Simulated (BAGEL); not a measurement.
**RI-MP2/def2-SVP (density fitting with qzvpp-jkfit) run of C4H4O (furan)**

What is the energy change on altering one bond length of C4H4O (furan) at RI-MP2/def2-SVP (density fitting with qzvpp-jkfit)? 

The calculation is run with BAGEL 1.2.2.

2 further runs of the same task are left out: 2 set aside as unsound or not needed.

### Step 1. Starting point

C4H4O has 9 atoms, charge 0, and is taken as a singlet. As SMILES, `c1ccoc1`. The coordinates come from a PBE0-D4/def2-TZVP relaxation.

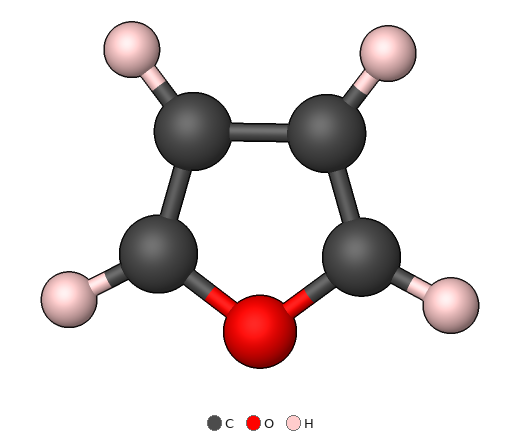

The structure, seen from a chosen angle (carbon dark grey, oxygen red, hydrogen pink).

### Step 2. A single-point energy at RI-MP2/def2-SVP (density fitting with qzvpp-jkfit)

The input, input.json:

```json
{ "bagel": [

{
  "title": "molecule",
  "basis": "svp",
  "df_basis": "qzvpp-jkfit",
  "angstrom": true,
  "geometry": [
    { "atom": "C", "xyz": [       0.281100,       0.977400,      -0.084000 ] },
    { "atom": "C", "xyz": [       0.817600,      -0.248800,      -0.579600 ] },
    { "atom": "C", "xyz": [      -0.000500,      -1.224800,      -0.122600 ] },
    { "atom": "O", "xyz": [      -1.001000,      -0.697400,       0.616400 ] },
    { "atom": "C", "xyz": [      -0.817300,       0.641100,       0.630900 ] },
    { "atom": "H", "xyz": [       0.663600,       1.973100,      -0.240900 ] },
    { "atom": "H", "xyz": [       1.694300,      -0.382300,      -1.192800 ] },
    { "atom": "H", "xyz": [      -0.006600,      -2.296600,      -0.230700 ] },
    { "atom": "H", "xyz": [      -1.542600,       1.212000,       1.186300 ] }
  ]
},

{ "title": "hf" },

{ "title": "mp2", "ncore": 5 }

]}
```

The run is started by

```bash
$ BAGEL_NUM_THREADS=1 BAGEL input.json > input.out
```

The program printed:

```text
* using 1 threads per process

  ===============================================================
  ===============================================================

  *** Geometry ***

  { "atom" : "C", "xyz" : [      0.531202,      1.847018,     -0.158737 ] },
  { "atom" : "C", "xyz" : [      1.545040,     -0.470164,     -1.095285 ] },
  { "atom" : "C", "xyz" : [     -0.000945,     -2.314537,     -0.231680 ] },
  { "atom" : "O", "xyz" : [     -1.891616,     -1.317895,      1.164827 ] },
  { "atom" : "C", "xyz" : [     -1.544473,      1.211503,      1.192228 ] },
  { "atom" : "H", "xyz" : [      1.254022,      3.728619,     -0.455235 ] },
  { "atom" : "H", "xyz" : [      3.201763,     -0.722442,     -2.254065 ] },
  { "atom" : "H", "xyz" : [     -0.012472,     -4.339945,     -0.435960 ] },
  { "atom" : "H", "xyz" : [     -2.915092,      2.290348,      2.241782 ] },

  Number of auxiliary basis functions:      449

  Since a DF basis is specified, we compute 2- and 3-index integrals:
    o Being stored without compression. Storage requirement is 0.029 GB

  Number of basis functions:       90
  Number of electrons      :       36

    * METHOD: MOLECULE                             0.18

  *** RHF ***

  === Nuclear Repulsion ===
   161.7916438937

      * DIIS with orbital gradients will be used.

  === RHF iteration (svp) ===
      0       -228.32087700          0.01361877           0.06
      1       -228.43428409          0.00647047           0.05
      2       -228.45265922          0.00153641           0.05
      3       -228.45427480          0.00039216           0.05
      4       -228.45435631          0.00011578           0.05
      5       -228.45436485          0.00003130           0.05
      6       -228.45436594          0.00001887           0.05
      7       -228.45436634          0.00000456           0.05
      8       -228.45436638          0.00000121           0.05
      9       -228.45436639          0.00000042           0.05
     10       -228.45436639          0.00000019           0.06
     11       -228.45436639          0.00000006           0.05
     12       -228.45436639          0.00000003           0.05
     13       -228.45436639          0.00000001           0.05
    * SCF iteration converged.

    * Permanent dipole moment:
           (   -0.222772,    -0.152621,     0.136309) a.u.

    * METHOD: HF                                   0.89

  *** RHF ***

  === Nuclear Repulsion ===
   161.7916438937

      * DIIS with orbital gradients will be used.

  === RHF iteration (svp) ===
      0       -228.45436639          0.00000000           0.05
    * SCF iteration converged.

    * Permanent dipole moment:
           (   -0.222773,    -0.152622,     0.136309) a.u.

  === DF-MP2 calculation ===

    * freezing 5 orbitals
    * 3-index integral transformation done
    * assembly done

      MP2 correlation energy:   -0.7035780078      0.05

      MP2 total energy:       -229.1579443954

    * METHOD: MP2                                  0.17

  ===============================================================
```

Run time: 1.4 s. Hardware: 1 thread of Arm Neoverse V2, shared host.

### Step 3. The distorted shape, same level

The input, input.json:

```json
{ "bagel": [

{
  "title": "molecule",
  "basis": "svp",
  "df_basis": "qzvpp-jkfit",
  "angstrom": "true",
  "geometry": [
    { "atom": "C", "xyz": [       0.643772,       0.691933,      -0.361717 ] },
    { "atom": "C", "xyz": [       1.180272,      -0.534267,      -0.857317 ] },
    { "atom": "C", "xyz": [       0.362172,      -1.510267,      -0.400317 ] },
    { "atom": "O", "xyz": [      -0.638328,      -0.982867,       0.338683 ] },
    { "atom": "C", "xyz": [      -0.454628,       0.355633,       0.353183 ] },
    { "atom": "H", "xyz": [       1.026272,       1.687633,      -0.518617 ] },
    { "atom": "H", "xyz": [       2.056972,      -0.667767,      -1.470517 ] },
    { "atom": "H", "xyz": [       0.356072,      -2.582067,      -0.508417 ] },
    { "atom": "H", "xyz": [      -1.542600,       1.212000,       1.186300 ] }
  ]
},

{
  "title": "hf"
},

{
  "title": "mp2",
  "ncore": 5
}

]}
```

The run is started by

```bash
$ BAGEL_NUM_THREADS=1 BAGEL input.json > input.out
```

The program printed:

```text
* using 1 threads per process

  ===============================================================
  ===============================================================

  *** Geometry ***

  { "atom" : "C", "xyz" : [      1.216553,      1.307564,     -0.683546 ] },
  { "atom" : "C", "xyz" : [      2.230391,     -1.009618,     -1.620094 ] },
  { "atom" : "C", "xyz" : [      0.684406,     -2.853991,     -0.756489 ] },
  { "atom" : "O", "xyz" : [     -1.206265,     -1.857349,      0.640018 ] },
  { "atom" : "C", "xyz" : [     -0.859122,      0.672049,      0.667419 ] },
  { "atom" : "H", "xyz" : [      1.939373,      3.189164,     -0.980044 ] },
  { "atom" : "H", "xyz" : [      3.887114,     -1.261897,     -2.778874 ] },
  { "atom" : "H", "xyz" : [      0.672879,     -4.879399,     -0.960769 ] },
  { "atom" : "H", "xyz" : [     -2.915092,      2.290348,      2.241782 ] },

  Number of auxiliary basis functions:      449

  Since a DF basis is specified, we compute 2- and 3-index integrals:
    o Being stored without compression. Storage requirement is 0.029 GB

  Number of basis functions:       90
  Number of electrons      :       36

    * METHOD: MOLECULE                             0.18

  *** RHF ***

  === Nuclear Repulsion ===
   159.8547914405

      * DIIS with orbital gradients will be used.

  === RHF iteration (svp) ===
      0       -228.20823356          0.01426538           0.05
      1       -228.33411622          0.00720593           0.05
      2       -228.35831987          0.00157747           0.05
      3       -228.36033855          0.00039033           0.05
      4       -228.36044448          0.00015074           0.05
      5       -228.36046662          0.00005128           0.05
      6       -228.36047137          0.00003147           0.05
      7       -228.36047286          0.00000938           0.05
      8       -228.36047305          0.00000367           0.05
      9       -228.36047307          0.00000173           0.05
     10       -228.36047308          0.00000062           0.05
     11       -228.36047308          0.00000026           0.05
     12       -228.36047308          0.00000009           0.05
     13       -228.36047308          0.00000005           0.05
     14       -228.36047308          0.00000001           0.05
     15       -228.36047308          0.00000000           0.05
    * SCF iteration converged.

    * Permanent dipole moment:
           (   -0.273518,    -0.103415,     0.176094) a.u.

    * METHOD: HF                                   0.97

  *** RHF ***

  === Nuclear Repulsion ===
   159.8547914405

      * DIIS with orbital gradients will be used.

  === RHF iteration (svp) ===
      0       -228.36047308          0.00000000           0.05
    * SCF iteration converged.

    * Permanent dipole moment:
           (   -0.273518,    -0.103415,     0.176095) a.u.

  === DF-MP2 calculation ===

    * freezing 5 orbitals
    * 3-index integral transformation done
    * assembly done

      MP2 correlation energy:   -0.7144422294      0.05

      MP2 total energy:       -229.0749153072

    * METHOD: MP2                                  0.17

  ===============================================================
```

It took 1.5 s on 1 thread of Arm Neoverse V2, shared host.

### Step 4. Summary of results

At RI-MP2/def2-SVP (density fitting with qzvpp-jkfit), 5 core orbitals frozen:

| quantity | value |
| --- | --- |
| first shape: total energy | -229.15794 Eh |
| first shape: correlation energy (5 core orbitals frozen) | -703.6 mEh |
| distorted shape: total energy | -229.07492 Eh |
| distorted shape: correlation energy (5 core orbitals frozen) | -714.4 mEh |
| energy change with the C5–H9 bond stretched from 1.077 to 1.616 Å | 2.259 eV |

One bond (distorted shape) is far stretched, which a spin-restricted single reference describes badly; perturbation theory on it can break down and give far too much correlation. With the C5–H9 bond stretched from 1.077 to 1.616 Å the energy rises by 2.26 eV (52 kcal/mol). The first shape isn't relaxed at this level, so the change isn't measured from a minimum. A restricted reference can't describe the breaking bond well at this length.
